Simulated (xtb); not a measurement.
**[B2PH4Cl2]− (SMILES P[BH2-]B(Cl)Cl): GFN2-xTB**

We compute a geometry optimisation of [B2PH4Cl2]−. 

Program for the calculation: xtb 6.7.1.

2 further runs of the same task are left out: 2 set aside as unsound or not needed.

## (1) The structure to begin with

The species is [B2PH4Cl2]− (9 atoms), meant as a singlet with charge -1. SMILES: `P[BH2-]B(Cl)Cl`. All atoms were displaced at random from a relaxed shape. The run starts from this shape.

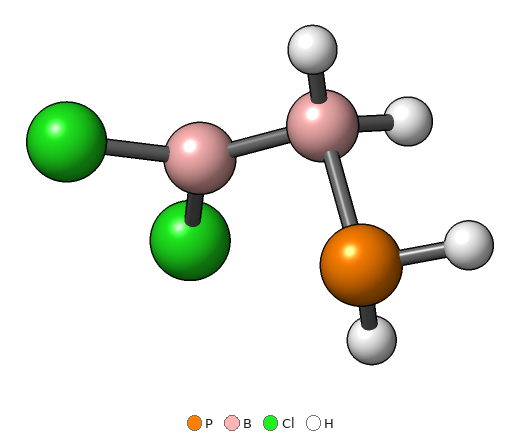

Viewed from a chosen angle; phosphorus orange, boron pink, chlorine green, hydrogen white.

## (2) A structure relaxation at GFN2-xTB

The input, .CHRG:

```
-1
```

The input, .UHF:

```
0
```

The input, xtb.inp:

```
$opt
   hessian=lindh-d2
$end
```

The input, coord:

```
$coord
     -0.471354387265      3.098394953936     -0.063589284094  p
     -0.646758766153     -0.528197349094      1.229663686555  b
      1.689018312929     -1.960893210479     -0.315244112110  b
      1.240472919988     -3.283795984023     -3.604765966291  cl
      4.823450344062     -2.246506416955      0.432255953747  cl
     -2.725514195025      3.858688465657      0.673290520943  h
     -1.021226895009      2.732487284425     -2.491603895319  h
     -2.909308957906     -1.095587618013      0.598325085579  h
     -0.221286929194     -0.473433086002      3.450715492612  h
$end
```

The run is started by

```bash
$ xtb coord --opt normal --gfn 2 -I xtb.inp -P 1 | tee out.txt
```

Standard output:

```text
* xtb version 6.7.1
[...]
          :  # basis functions                  42          :
[...]
          :  # electrons                        30          :
[...]
          :  Hamiltonian                  GFN2-xTB          :
[...]
          :  net charge                         -1          :
          :  unpaired electrons                  0          :
[...]
   *** convergence criteria satisfied after 17 iterations ***
[...]
   *** GEOMETRY OPTIMIZATION CONVERGED AFTER 10 ITERATIONS ***
[...]
   *** convergence criteria satisfied after 3 iterations ***
[...]
         ::                     SUMMARY                     ::
         :::::::::::::::::::::::::::::::::::::::::::::::::::::
         :: total energy             -16.411471676890 Eh    ::
         :: gradient norm              0.000394930847 Eh/a0 ::
         :: HOMO-LUMO gap              2.881123769617 eV    ::
         ::.................................................::
         :: SCC energy               -16.468419487486 Eh    ::
         :: -> isotropic ES            0.148812242928 Eh    ::
         :: -> anisotropic ES         -0.000619409767 Eh    ::
         :: -> anisotropic XC         -0.005984760939 Eh    ::
         :: -> dispersion             -0.008612832197 Eh    ::
         :: repulsion energy           0.056947810596 Eh    ::
         :: add. restraining           0.000000000000 Eh    ::
         :: total charge              -1.000000000000 e     ::
         :::::::::::::::::::::::::::::::::::::::::::::::::::::
[...]
        15        2.0000           -0.1994022              -5.4260 (HOMO)
        16                         -0.0935229              -2.5449 (LUMO)
[...]
     #   Z          covCN         q      C6AA      α(0)
     1  15 p        2.931    -0.413   180.109    24.112
     2   5 b        3.742     0.137    20.287     7.273
     3   5 b        2.647     0.364    16.423     6.832
     4  17 cl       0.972    -0.368   111.087    16.125
     5  17 cl       0.972    -0.362   110.872    16.109
     6   1 h        0.977     0.016     2.793     2.612
     7   1 h        0.977     0.004     2.976     2.696
     8   1 h        0.925    -0.189     9.982     4.941
     9   1 h        0.924    -0.189    10.003     4.946
[...]
     #   Z sym  total        # sym  WBO       # sym  WBO       # sym  WBO
 ---------------------------------------------------------------------------
     1  15 p    2.961 --     7 h    0.981     6 h    0.979     2 b    0.765
                             3 b    0.140
     2   5 b    3.627 --     3 b    1.001     8 h    0.917     9 h    0.907
                             1 p    0.765
     3   5 b    3.075 --     2 b    1.001     5 cl   0.956     4 cl   0.946
                             1 p    0.140
     4  17 cl   1.016 --     3 b    0.946
     5  17 cl   1.026 --     3 b    0.956
     6   1 h    1.000 --     1 p    0.979
     7   1 h    1.000 --     1 p    0.981
     8   1 h    0.964 --     2 b    0.917
     9   1 h    0.964 --     2 b    0.907
 ---------------------------------------------------------------------------
[...]
molecular dipole:
                 x           y           z       tot (Debye)
 q only:       -1.021       0.282       0.354
   full:       -1.154       0.247       0.197       3.040
molecular quadrupole (traceless):
[...]
          | TOTAL ENERGY              -16.411471676890 Eh   |
          | GRADIENT NORM               0.000394930847 Eh/α |
          | HOMO-LUMO GAP               2.881123769617 eV   |
           -------------------------------------------------
[...]
```

Standard error:

```text
normal termination of xtb
```

Wall time 0.28 s (1 thread of Intel Xeon at 2.50GHz (Skylake/Cascade Lake), shared host).

Step by step:

| step | energy from the first frame kept (eV) |
| --- | --- |
| 0 | 0.0000 |
| 1 | -0.2089 |
| 2 | -0.2564 |
| 3 | -0.2720 |
| 4 | -0.2780 |
| 5 | -0.2840 |
| 6 | -0.2855 |
| 7 | -0.2861 |
| 8 | -0.2863 |
| 9 | -0.2863 |

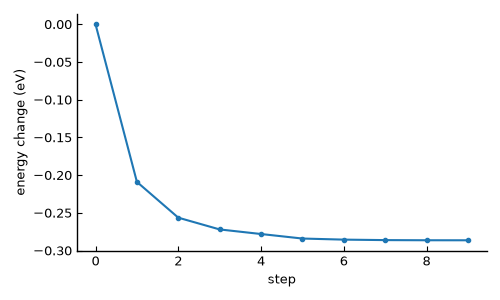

Energy along the run.

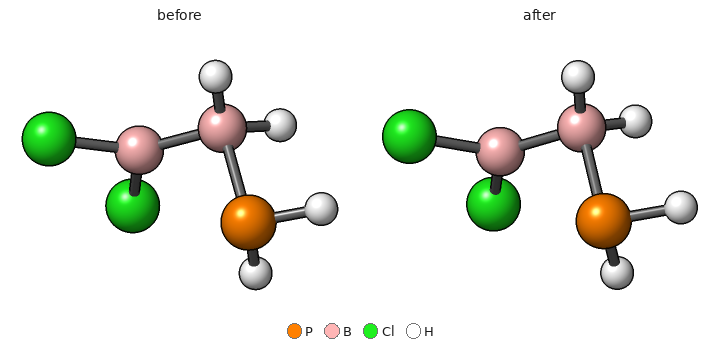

Before and after, at one scale.

After the run. Bond lengths: P1–B2 2.042 Å, B2–B3 1.664 Å, B3–Cl4 1.766 Å, B3–Cl5 1.760 Å, P1–H6 1.388 Å, P1–H7 1.391 Å, B2–H8 1.203 Å, B2–H9 1.205 Å. Some angles: P1–B2–B3 101.9°, B2–B3–Cl4 124.1°, B2–B3–Cl5 125.2°, Cl4–B3–Cl5 110.4°, P1–B2–H8 105.6°, P1–B2–H9 103.5°, B3–B2–H8 115.9°, B3–B2–H9 115.7°, B2–P1–H6 95.6°, B2–P1–H7 98.5°.

## (3) Outcome

At GFN2-xTB:

```
                      quantity          value
       total energy at the end   -16.41147 Eh
                   HOMO energy       -5.43 eV
                   LUMO energy       -2.54 eV
                 HOMO–LUMO gap        2.88 eV
             dispersion energy  -22.61 kJ/mol
mean polarisability (D4 model)     85.6 bohr³
```

At the final geometry: Bond lengths: P1–B2 2.042 Å, B2–B3 1.664 Å, B3–Cl4 1.766 Å, B3–Cl5 1.760 Å, P1–H6 1.388 Å, P1–H7 1.391 Å, B2–H8 1.203 Å, B2–H9 1.205 Å. Some angles: P1–B2–B3 101.9°, B2–B3–Cl4 124.1°, B2–B3–Cl5 125.2°, Cl4–B3–Cl5 110.4°, P1–B2–H8 105.6°, P1–B2–H9 103.5°, B3–B2–H8 115.9°, B3–B2–H9 115.7°, B2–P1–H6 95.6°, B2–P1–H7 98.5°. The optimisation took 10 steps and changed the energy by -0.286 eV.
